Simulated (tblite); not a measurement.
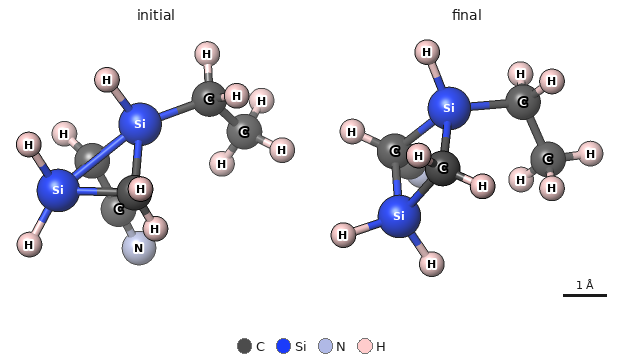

The structure of C5H11NSi2 before (left) and after (right) a relaxation, at one scale.

A ball-and-stick model, seen from a free direction.

Computed with tblite 0.8.0, GFN2-xTB geometry optimisation, gas phase. 

What changed between the two?

Answer. The energy falls by 29.9 kcal/mol in 138 geometry steps. The atom that moves furthest after the best rigid fit is an H atom (2.27 Å). By element the largest moves are H 2.27 Å, N 2.14 Å, C 1.29 Å, Si 0.95 Å. Near-neighbour distances that change, for instance: Si–Si 2.486 → 2.785 Å, C–Si 1.781 → 1.898 Å, C–Si 1.847 → 1.945 Å, C–C 1.475 → 1.410 Å. Among the angles between lasting bonds that change: H–C–H 117.5° → 106.3°, Si–C–Si 82.5° → 93.0°, C–Si–C 123.2° → 114.2°. Among other motions, torsion angles change about C–Si by about 55°, C–Si by about 55°, C–Si by about 55°. The run took 5.1 s on 1 thread of Intel(R) Xeon(R) Processor @ 2.50GHz, with other jobs on the host.
